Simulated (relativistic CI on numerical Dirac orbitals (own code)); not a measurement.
# Run report: Ni⁴⁺, relativistic CI calculation

- system: Ni⁴⁺.
- method: Dirac-Coulomb-Breit CI, KLI orbitals optimised for each configuration, model QED (radiative potential, 1s self-energy scaled to tabulated hydrogen-like ionisation energies), valence Slater integrals scaled by 0.9, Kramers-Heisenberg scattering through one core-hole configuration in a parametric crystal field (relativistic CI on numerical Dirac orbitals, in-house)

### The input
```
atom Ni  Z=28  charge=4  electrons=24
nucleus A=58  rms_radius_fm=3.7757
hamiltonian dirac-coulomb  breit=on  qed=on  c_scale=1
orbitals kli  potential=per-configuration
slater_scale 0.9
correlation none
mixing on
configurations
  [Ar] 3d6
  [He] 2s2 2p5 3s2 3p6 3d7
end
rixs L2,3 T=10 core_hole_width=0.6
crystal_field Td 10Dq=-6300
```

Launched within a batch (the task file carries these settings):
```bash
python <driver script> task.json out
```

The program writes its results to a structured record and prints no log; tables and figures of this report are taken from that record.

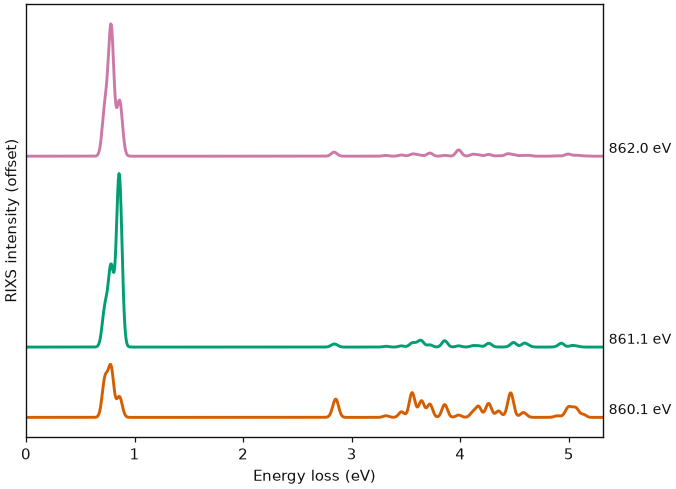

Fig. 1: Resonant inelastic X-ray scattering at the L₂,₃ edge of Ni V (Ni⁴⁺), [Ar] 3d⁶, in a field of Td symmetry with 10Dq = −6,300 cm⁻¹, for three incident energies; the elastic line is left out and the lowest final levels are broadened by a Gaussian of 0.06 eV. Computed by the Kramers–Heisenberg formula on Dirac–Coulomb–Breit multiplets, Slater integrals scaled by 0.9, 10 K, core-hole width 0.6 eV, all polarisations summed. At 860.1 eV the curve peaks at 0.78, 0.86, 2.9, 3.6, 3.6, 3.7, 3.9, 4.2, 4.3 and 4.5 eV; among the strongest single levels are 0.783 eV (T₁, S = 2.0, 37 %), 0.728 eV (T₂, S = 2.0, 31 %) and 3.56 eV (T₂, S = 1.0, 20 %). At 861.1 eV the curve peaks at 0.79 and 0.86 eV; among the strongest single levels are 0.857 eV (T₂, S = 2.0, 100 %), 0.783 eV (T₁, S = 2.0, 46 %) and 0.862 eV (T₁, S = 2.0, 43 %). At 862.0 eV the curve peaks at 0.78 and 0.86 eV; among the strongest single levels are 0.783 eV (T₁, S = 2.0, 64 %), 0.786 eV (E, S = 2.0, 44 %) and 0.728 eV (T₂, S = 2.0, 39 %). Percentages refer to the strongest inelastic level of all.

### Key numbers

```tsv
quantity	value
outcome	converged
hardware	1 CPU thread, shared host
CPU time	0.56 s
```

### Remarks

To bear in mind: free-ion energies: absolute edge positions are off by a few eV from solids; atomic spin-orbit and Slater integrals without covalency.
